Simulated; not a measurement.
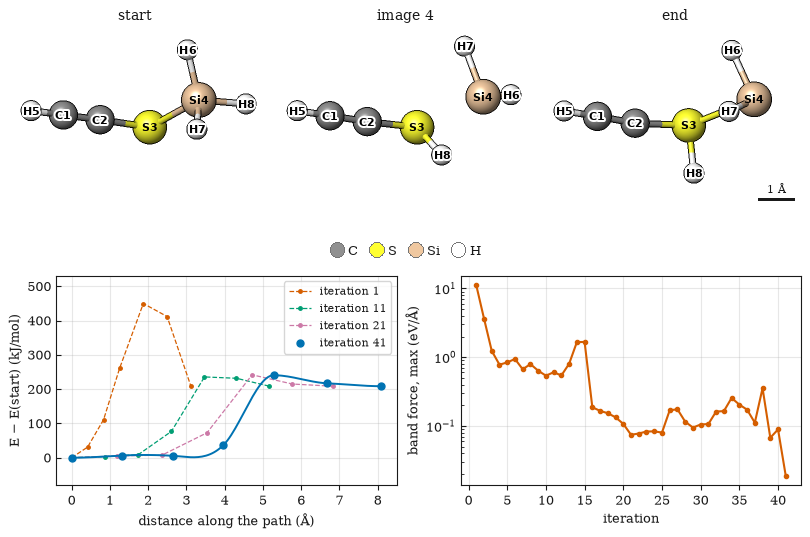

A search for the minimum-energy path of C₂H₄SSi by the nudged elastic band. Images are numbered from 0 (start) to 6 (end). The plot follows the band through its iterations. A ball-and-stick model, seen from a free direction.

Level of theory: RKS PBE-D4/def2-SVP. Run with 5 movable images; climbing image; force threshold 0.05 eV/Å; iteration limit 60; starting path through a guess of the saddle point.

> Did the band converge, and can the barrier be trusted?

The result is final at these settings. The band converged in 41 iterations. The largest component of the band force went from 11 to 0.019 eV/Å. The climbing image converged on the top of the path. Its vibrational analysis gives one imaginary mode (544i cm⁻¹), as a transition state must have. The first iteration put the highest image at 449.8 kJ/mol. The highest point, image 4, lies 240.6 kJ/mol above the start and 32.0 kJ/mol above the end; the end is at +208.6 kJ/mol relative to the start.

Cost: 3.9 min on 2 threads of Arm Neoverse V1, with other jobs on the host, peak memory 0.12 GiB.
